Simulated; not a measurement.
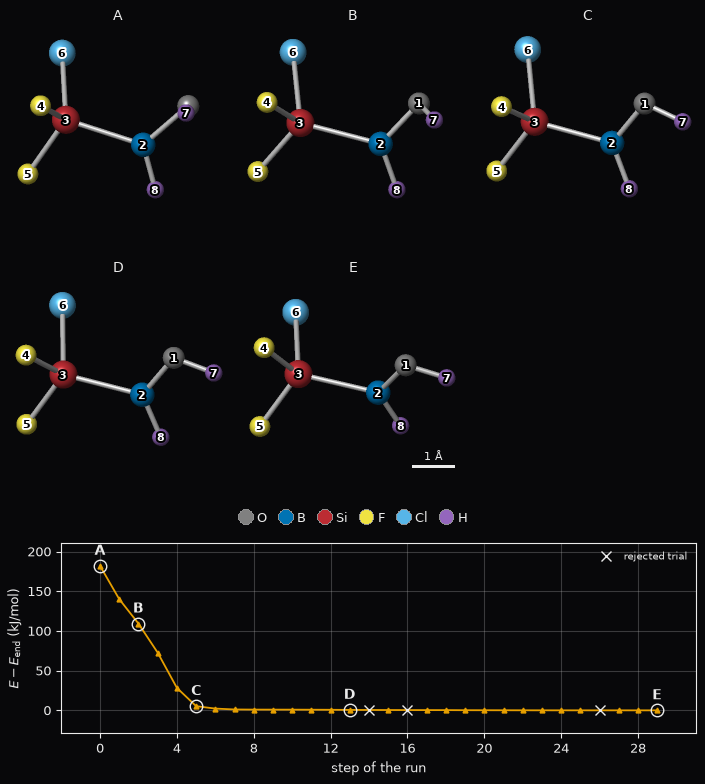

Frames of a relaxation of BSiH₂OClF₂, marked on the history of the run. Style: ball-and-stick. Shown at a tilt.

The run was meant to prepare an end point of a later path (torsion) calculation, from a guessed geometry; whether the relaxed structure still is that end point isn't judged here.

Theory: RKS PBE-D4/STO-3G. Settings: no spin polarisation; force threshold 0.015 eV/Å; at most 40 steps.

> Describe the path.

The atom that moves furthest after the best rigid fit is H7 (0.78 Å). By element the largest moves are H 0.78 Å, O 0.76 Å, F 0.40 Å, Cl 0.26 Å, B 0.18 Å, Si 0.10 Å. Near-neighbour distances that change, for instance: O1–B2 1.524 → 1.361 Å, Si3–Cl6 2.076 → 2.159 Å, Si3–F5 1.705 → 1.646 Å, B2–H8 1.152 → 1.184 Å. Bond angles that change, for instance: B2–Si3–F4 108.6° → 117.4°, B2–O1–H7 102.0° → 109.6°, F4–Si3–Cl6 113.8° → 106.3°. Among other motions, groups turn about O1–B2 by about 90°, B2–Si3 by about 35°. After 26 accepted moves (29 points after the start) the energy has fallen by 182.0 kJ/mol. The largest force component goes from 4.3 to 0.01 eV/Å. The line search rejected the trial steps at points 14, 16, 26 of the run, counted from 0. Cost: 29 s on 1 thread of AMD EPYC 9R45 96-Core Processor (Zen 5), on a shared host, peak memory 0.19 GiB. From step 0 to 2: H7 moves most (0.36 Å), energy −72.7 kJ/mol. From step 2 to 5: H7 moves most (0.53 Å), energy −104.0 kJ/mol. From step 5 to 13: H8 moves most (0.24 Å), energy −4.73 kJ/mol. From step 13 to 29: H8 moves most (0.47 Å), energy −0.56 kJ/mol.

Limits of the set-up: STO-3G is a minimal basis, so the numbers are rough.
